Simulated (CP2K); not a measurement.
**C5H8 (1,2-pentadiene) at PM3**

Aim: the vertical ionisation energy of C5H8 (1,2-pentadiene) at PM3, from 2 runs. 

Program for the calculation: CP2K 2026.2.

3 further runs of the same task are left out: 3 that didn't finish.

**1. The structure to begin with**

The species is C5H8 (13 atoms), meant as a singlet with charge 0. SMILES: `C=C=CCC`. The shape is that of a GFN2-xTB optimisation. This is one conformer, not always the lowest.

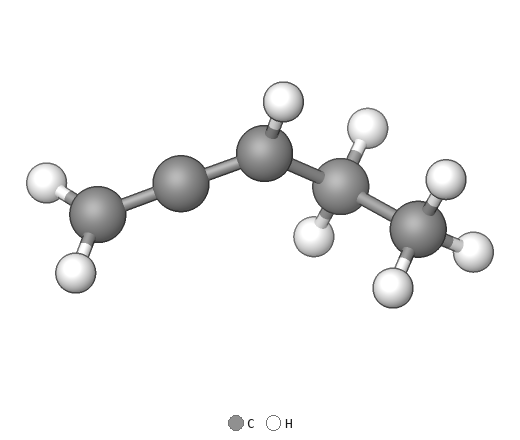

The structure, seen from a chosen angle (carbon grey, hydrogen white).

**2. Energy and gradient at PM3**

Contents of mol.inp:

```
&GLOBAL
 PROJECT_NAME mol
 RUN_TYPE ENERGY_FORCE
 PRINT_LEVEL MEDIUM
&END
&FORCE_EVAL
 METHOD Quickstep
 &DFT
  CHARGE 0
  MULTIPLICITY 1
  ! Quickstep
  &QS
   METHOD PM3
   EPS_DEFAULT 1.0E-10
   &SE
    &COULOMB
     CUTOFF [angstrom] 50
     RC_RANGE [angstrom] 0
    &END
    &EXCHANGE
     CUTOFF [angstrom] 50
     RC_RANGE [angstrom] 0
    &END
   &END
  &END
  ! isolated system
  &POISSON
   PERIODIC NONE
   POISSON_SOLVER ANALYTIC
  &END
  ! SCF settings
  &SCF
   SCF_GUESS ATOMIC
   EPS_SCF 1.0E-07
   MAX_SCF 100
   &DIAGONALIZATION
    ALGORITHM STANDARD
   &END
   &MIXING
    METHOD DIRECT_P_MIXING
    ALPHA 0.4
   &END
  &END
  ! extra output
  &PRINT
   &MOMENTS
    PERIODIC F
    REFERENCE COM
    MAX_MOMENT 1
   &END
   &MO ON
    ENERGIES T
    OCCUPATION_NUMBERS T
    NDIGITS 6
    &EACH
     QS_SCF 0
    &END
    ADD_LAST NUMERIC
   &END
   &HIRSHFELD OFF
   &END
  &END
 &END
 &SUBSYS
  &CELL
   ABC [angstrom] 13.9 15.1 14.6
   PERIODIC NONE
  &END
  &COORD
   SCALED T
   C    0.43711043   0.61427980   0.62483836
   C    0.48158957   0.54554868   0.59295205
   C    0.52662770   0.47760497   0.55970753
   C    0.56215863   0.47122616   0.46266438
   C    0.51479029   0.39385530   0.41262671
   H    0.35985791   0.62027053   0.62111644
   H    0.47490396   0.66826192   0.65718767
   H    0.53965504   0.42011291   0.60229315
   H    0.54691978   0.53301159   0.42670616
   H    0.64014209   0.46147848   0.46342945
   H    0.53000108   0.33173808   0.44753562
   H    0.43717662   0.40283874   0.41019110
   H    0.54167950   0.38925331   0.34281233
  &END
 &END
 ! extra output
 &PRINT
  &FORCES ON
  &END
 &END
&END
```

Started as:

```console
$ OMP_NUM_THREADS=1 cp2k.psmp -i mol.inp -o mol.out
```

Output:

```text
CP2K| version string:                                       CP2K version 2026.2
[...]
 GLOBAL| Method name                                                        CP2K
[...]
 GLOBAL| Run type                                                   ENERGY_FORCE
[...]
                             - Atoms:                                         13
[...]
                             - Spherical basis functions:                     28
[...]
 Number of electrons:                                                         28
[...]
     1 P_Mix/Diag. 0.40E+00    0.0     0.84434843       -17.6002937667 -1.76E+01
[...]
    20 DIIS/Diag.  0.60E-07    0.0     0.00000007       -26.2536371235 -1.85E-13
  *** SCF run converged in    20 steps ***
  Core-core repulsion energy [eV]:                           1948.91967605097284
  Core Hamiltonian energy [eV]:                             -1057.36261319812593
  Two-electron integral energy [eV]:                        -3211.90972050248411
  Electronic energy [eV]:                                   -2663.31747344936775
  Total energy [eV]:                                         -714.39779739839526
  Atomic reference energy [eV]:                               715.86345997227090
  Heat of formation [kcal/mol]:                                33.79898456816962
[...]
 SE_DIPOLE| Moment [Debye]         -0.03297503       0.05439149       0.14109505
 SE_DIPOLE| Derivative [a.u.]       0.00000000       0.00000000       0.00000000
 ENERGY| Total FORCE_EVAL ( QS ) energy [hartree]            -26.253637123503729
 FORCES| Atomic forces [hartree/bohr]
 FORCES|   Atom     x               y               z               |f|
 FORCES|      1  1.19294586E-03 -3.69554511E-03 -2.32809649E-04   3.89029225E-03
 FORCES|      2 -1.59737659E-03  6.63369405E-03 -1.41483618E-03   6.96844818E-03
 FORCES|      3  6.05183154E-03 -6.53072455E-03 -1.45909971E-02   1.70930461E-02
 FORCES|      4 -1.40210527E-02 -8.72079745E-03  8.95655184E-03   1.87846227E-02
 FORCES|      5  6.03588456E-03  1.27194386E-02  9.40226736E-03   1.69298155E-02
 FORCES|      6 -4.95848612E-03  1.29558306E-03  2.00701548E-04   5.12887913E-03
 FORCES|      7  1.93948552E-03  4.35439038E-03  2.10541867E-03   5.21105627E-03
 FORCES|      8  1.26689697E-03 -6.93810020E-03  6.12895059E-03   9.34378391E-03
 FORCES|      9  6.30872178E-04  7.88614944E-03 -5.82158970E-03   9.82243653E-03
 FORCES|     10  8.18163527E-03  1.36965307E-03  5.06768915E-04   8.31095181E-03
 FORCES|     11  2.11921553E-04 -6.13721121E-03  1.73732074E-03   6.38189278E-03
 FORCES|     12 -6.24804877E-03 -9.82905439E-04 -1.24648250E-03   6.44654444E-03
 FORCES|     13  1.31349075E-03 -1.25362462E-03 -5.73126458E-03   6.01200684E-03
[...]
```

It took 0.4 s on 1 thread of Arm Neoverse N1, shared host; peak memory 0.14 GiB.

**3. The doublet cation**

Changes to mol.inp since step 2:

```diff
@@ -1,3 +1,3 @@
 &GLOBAL
- PROJECT_NAME mol
+ PROJECT mol
  RUN_TYPE ENERGY_FORCE
@@ -8,5 +8,5 @@
  &DFT
-  CHARGE 0
-  MULTIPLICITY 1
-  ! Quickstep
+  CHARGE 1
+  MULTIPLICITY 2
+  SPIN_POLARIZED T
   &QS
@@ -25,3 +25,2 @@
   &END
-  ! isolated system
   &POISSON
@@ -30,3 +29,2 @@
   &END
-  ! SCF settings
   &SCF
@@ -34,12 +32,12 @@
    EPS_SCF 1.0E-07
-   MAX_SCF 100
-   &DIAGONALIZATION
-    ALGORITHM STANDARD
+   MAX_SCF 30
+   &OT ON
+    MINIMIZER CG
+    PRECONDITIONER FULL_ALL
    &END
-   &MIXING
-    METHOD DIRECT_P_MIXING
-    ALPHA 0.4
+   &OUTER_SCF
+    EPS_SCF 1.0E-07
+    MAX_SCF 8
    &END
   &END
-  ! extra output
   &PRINT
@@ -50,10 +48,6 @@
    &END
-   &MO ON
-    ENERGIES T
-    OCCUPATION_NUMBERS T
-    NDIGITS 6
-    &EACH
-     QS_SCF 0
-    &END
-    ADD_LAST NUMERIC
+   &MO_CUBES
+    NLUMO 5
+    NHOMO -1
+    WRITE_CUBE F
    &END
@@ -85,3 +79,2 @@
  &END
- ! extra output
  &PRINT
```

Started as:

```console
$ OMP_NUM_THREADS=1 cp2k.psmp mol.inp > mol.out
```

Output:

```text
CP2K| version string:                                       CP2K version 2026.2
[...]
 GLOBAL| Method name                                                        CP2K
[...]
 GLOBAL| Run type                                                   ENERGY_FORCE
[...]
                             - Atoms:                                         13
[...]
                             - Spherical basis functions:                     28
[...]
 Number of electrons:                                                         14
[...]
     1 OT CG       0.15E+00    0.0     0.17888472       -19.4413685637 -1.94E+01
[...]
    27 OT CG       0.10E+01    0.0     0.00000005       -25.9038282941 -4.32E-12
  *** SCF run converged in    27 steps ***
  Core-core repulsion energy [eV]:                           1948.91967605097284
  Core Hamiltonian energy [eV]:                             -1030.41134422194023
  Two-electron integral energy [eV]:                        -3246.77469378750538
  Electronic energy [eV]:                                   -2653.79869111569269
  Total energy [eV]:                                         -704.87901506472019
  Atomic reference energy [eV]:                               715.86345997227090
  Heat of formation [kcal/mol]:                               253.30733726692617
[...]
 SE_DIPOLE| Moment [Debye]          0.55777523      -2.01699544      -2.74013128
 SE_DIPOLE| Derivative [a.u.]       0.00000000       0.00000000       0.00000000
 *** WARNING in qs_scf_post_se.F:140 :: Printing of MO cube files not ***
 *** implemented for Semi-Empirical method.                           ***
 ENERGY| Total FORCE_EVAL ( QS ) energy [hartree]            -25.903828294087887
 FORCES| Atomic forces [hartree/bohr]
 FORCES|   Atom     x               y               z               |f|
 FORCES|      1  1.90101346E-02 -3.36059439E-02 -1.39801373E-02   4.10632308E-02
 FORCES|      2 -6.57632867E-02  1.14391476E-01  4.91720644E-02   1.40812328E-01
 FORCES|      3  6.54887214E-02 -9.20655120E-02 -7.21003677E-02   1.34027214E-01
 FORCES|      4 -2.53257883E-02  5.74310434E-04  2.18165051E-02   3.34318004E-02
 FORCES|      5  4.40545470E-03  6.09532203E-03  1.10847842E-02   1.33952761E-02
 FORCES|      6 -1.22897722E-02  4.20137743E-03  6.46839222E-04   1.30041714E-02
 FORCES|      7  3.36647451E-03  1.09859752E-02  6.18831795E-03   1.30506736E-02
 FORCES|      8  1.27316461E-03 -1.18886519E-02  9.37641227E-03   1.51946733E-02
 FORCES|      9  1.40496347E-03  9.31289927E-03 -7.43023498E-03   1.19963497E-02
 FORCES|     10  1.19922782E-02 -2.58111642E-04  1.94459648E-03   1.21516589E-02
 FORCES|     11  7.34592732E-04 -7.26119123E-03  1.43301571E-03   7.43761109E-03
 FORCES|     12 -6.65944938E-03 -1.89102837E-04 -1.90336282E-03   6.92869511E-03
 FORCES|     13  2.36251240E-03 -2.92847248E-04 -6.24843241E-03   6.68656354E-03
[...]
```

Wall time 2 s (1 thread of Arm Neoverse N1, shared host); peak memory 0.14 GiB.

**4. Results**

Level: PM3.

| quantity | value |
| --- | --- |
| singlet C5H8: total energy | -26.25364 Eh |
| singlet C5H8: dipole moment | 0.15 D |
| singlet C5H8: HOMO energy | -9.85 eV |
| singlet C5H8: heat of formation at this unrelaxed shape | 33.8 kcal/mol |
| singlet C5H8: largest force on an atom | 0.966 eV/Å |
| doublet cation: total energy | -25.90383 Eh |
| doublet cation: heat of formation at this unrelaxed shape | 253.3 kcal/mol |
| doublet cation: largest force on an atom | 7.241 eV/Å |
| vertical ionisation energy (to the doublet cation) | 9.519 eV |

The vertical ionisation energy comes to 9.52 eV (220 kcal/mol). The largest force (singlet C5H8) is 0.97 eV/Å: the shape isn't a stationary point for this species at this level.
